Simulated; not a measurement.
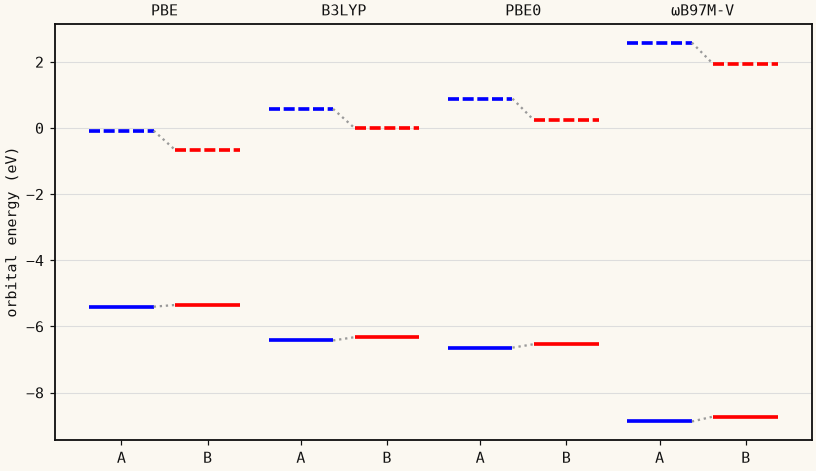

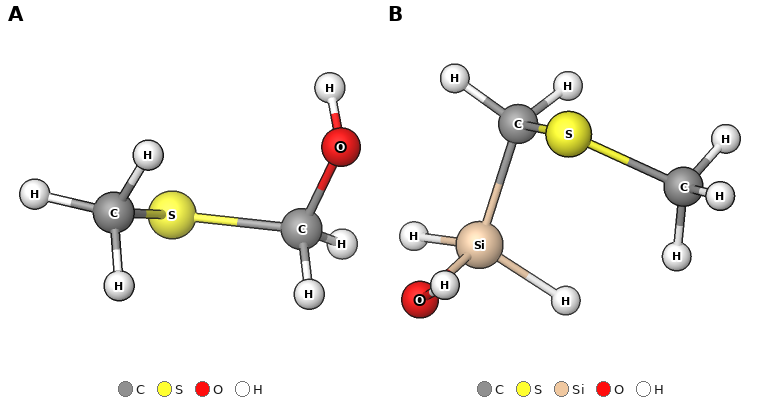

One change: A, C₂H₆OS (SMILES CSCO), becomes B, C₂H₈OSSi (SMILES CSC[SiH2]O). OH on C is replaced by SiH₃O (bound through Si). HOMO (solid) and LUMO (dashed) computed in def2-TZVPP at PBE0-D4/def2-TZVP geometries, both minima by their frequencies, gas phase. Empty levels above zero depend strongly on the basis.

### What does the change do to HOMO and LUMO?

PBE: the HOMO rises by 0.05 eV, the LUMO falls by 0.58 eV, and the separation goes from 5.32 to 4.69 eV. B3LYP: the HOMO rises by 0.10 eV, the LUMO falls by 0.58 eV, and the separation goes from 7.00 to 6.32 eV. PBE0: the HOMO rises by 0.10 eV, the LUMO falls by 0.65 eV, and the separation goes from 7.53 to 6.77 eV. ωB97M-V: the HOMO rises by 0.15 eV, the LUMO falls by 0.65 eV, and the separation goes from 11.46 to 10.65 eV.

### Do the functionals agree on the effect?

They agree on the direction for both levels; the HOMO shift lies between 0.05 and 0.15 eV and the LUMO shift between −0.65 and −0.58 eV, while the separations themselves differ by up to 6.1 eV between functionals.

Known limits of this run: one conformer of each flexible molecule.
